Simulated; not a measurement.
Input

```
crystal:
  periodic: [false, false, false]
  atoms:
    - { symbol: Si, position_ang: [0.0, 0.0, 0.0] }
    - { symbol: H, position_ang: [0.0, 0.0, 1.81] }
    - { symbol: O, position_ang: [1.5842, 0.0, -0.5594] }
    - { symbol: H, position_ang: [1.9006, -0.9521, -0.6761] }
    - { symbol: H, position_ang: [-0.6877, 1.1914, -0.4862] }
    - { symbol: F, position_ang: [-0.7489, -1.2974, -0.5295] }
    - { symbol: F, position_ang: [0.9912, 1.4948, 0.596] }
    - { symbol: H, position_ang: [0.538, 0.8114, 1.693] }
basis:
  gaussian: { orbitals: def2-SVP }
hamiltonian:
  xc: pbe0
  dispersion: d4
relax:
  f_tol: 0.15
  max_steps: 25
  restrain:
    - { distance: [0, 6], at: 2.79, k: 30.0 }
    - { distance: [7, 1], at: 1.86, k: 30.0 }
    - { distance: [0, 1], at: 1.46, k: 30.0 }
    - { distance: [7, 6], at: 0.92, k: 30.0 }
output:
  orbitals: {}
```

Command:

```sh
dft run input.yaml --threads 1 --pin off --max-ram 2048MiB --backend cpu --events-out ev --progress --plain --runs-dir out
```

The fields are those of the run's last geometry, not of the input's.

Computed with RKS PBE0-D4/def2-SVP.

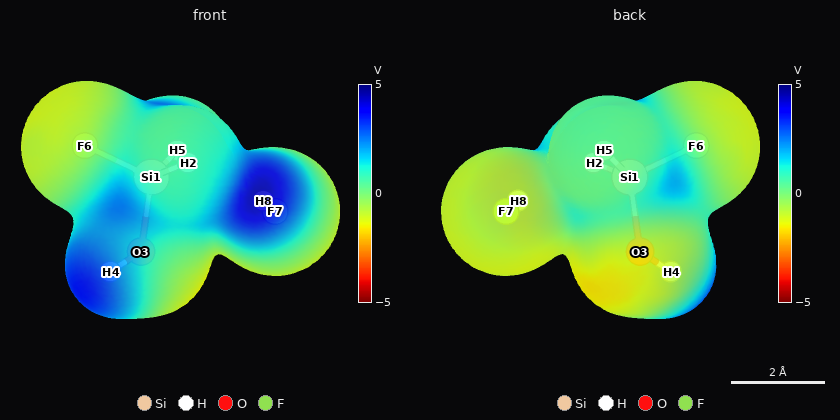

FH3OSi···HF. The electrostatic potential painted on the density surface at 0.004 e/bohr³, seen from the front and from behind; the colour scale runs from red (negative) to blue (positive).

Which sites attract a positive test charge, and which a negative one?

Answer. A positive charge is drawn to the negative regions and a negative charge to the positive ones. The most negative region (about −1.6 V, or −37 kcal/mol for a unit charge) lies over O3, the most positive (about +4.2 V, or +97 kcal/mol for a unit charge) over H8. O3 is a likely acceptor of a hydrogen bond.

Timing: the PBE0-D4/def2-SVP relaxation behind this (8 atoms in its input) took 27 s of wall time on one thread of Arm Neoverse V2, with a peak memory of 0.15 GiB. The host was shared, so the time is rough. The program was a development build.
